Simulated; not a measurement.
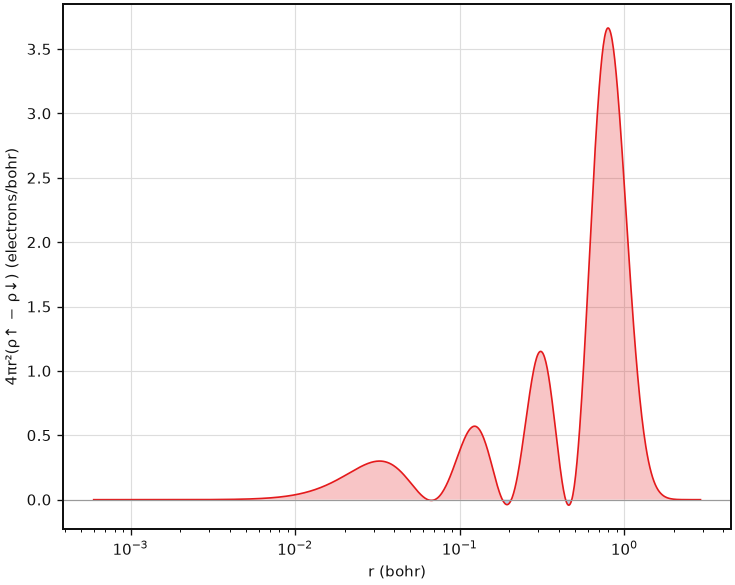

The polonium ion Po¹⁸⁺; electrons: [Kr] 4d10 4f14 5s2 5p4 (high spin). The calculation used the in-house radial solver at this level: scalar-relativistic Kohn-Sham, BLYP, spin-polarised, spherical densities, finite nucleus.

```
Z 84
configuration [Kr] 4d10 4f14 5s2 5p4 6s0 5d0
relativity scalar-relativistic
functional b88,lyp
spin polarised
nucleus finite rms 5.5628 fm
c 137.035999084
```

The plot shows the radial spin density.

Describe it and give its main numbers.

The curve integrates to 2 unpaired electrons, held by 5p (+2). Its largest value, 3.66 electrons/bohr, lies near r = 0.80 bohr. Regions of the opposite sign are negligible.

Timing: the run behind this took 0.29 s of wall time on one thread (processor not recorded).
